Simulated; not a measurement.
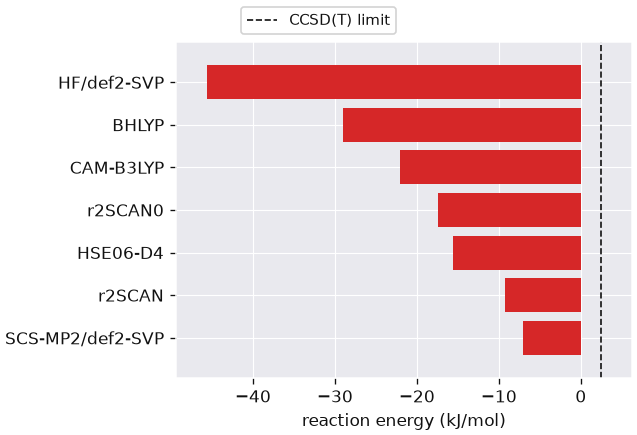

Electronic reaction energy of C₂H₇FInN (C[N](C)[InH][F]) + H₂ ([H][H]) → InH₂F ([F][InH2]) + C₂H₇N (CNC) (SMILES in brackets) at several levels (functionals in def2-TZVPP unless a basis is named), isolated molecules at PBE0-D4 triple-zeta geometries, minima by their frequencies, no zero-point or thermal terms. The line is frozen-core CCSD(T) at the basis limit (MP2 extrapolated from triple and quadruple zeta, plus CCSD(T) less MP2 in a smaller set). No dispersion term is added to BHLYP, CAM-B3LYP, r2SCAN0 and r2SCAN. The distance of HF/def2-SVP and SCS-MP2/def2-SVP to the limit includes basis error. Core potentials past Kr. The limit lies 6.7 kJ/mol from CCSD(T)/def2-TZVPP, so the line itself is uncertain by a part of that.

> What do zero-point energy and temperature add?

Zero-point change 17.3 kJ/mol; at 298.15 K and 1 bar the CCSD(T) limit plus thermal terms gives an enthalpy of reaction of 13.7 and a free energy of 4.0 kJ/mol (harmonic PBE0-D4 modes, ideal gas).

> Give the values.

```tsv
level	kJ/mol	less CCSD(T) limit
HF/def2-SVP	−45.6	−48.0
BHLYP	−29.0	−31.5
CAM-B3LYP	−22.1	−24.5
r2SCAN0	−17.5	−19.9
HSE06-D4	−15.6	−18.0
r2SCAN	−9.2	−11.7
SCS-MP2/def2-SVP	−7.0	−9.5
CCSD(T) limit	2.5	0.0
```

Caveats: outer-core shells are correlated without core-valence functions, which makes the correlated values less sure; spin-orbit coupling is left out, and with In it can shift these values; one conformer of each flexible molecule.
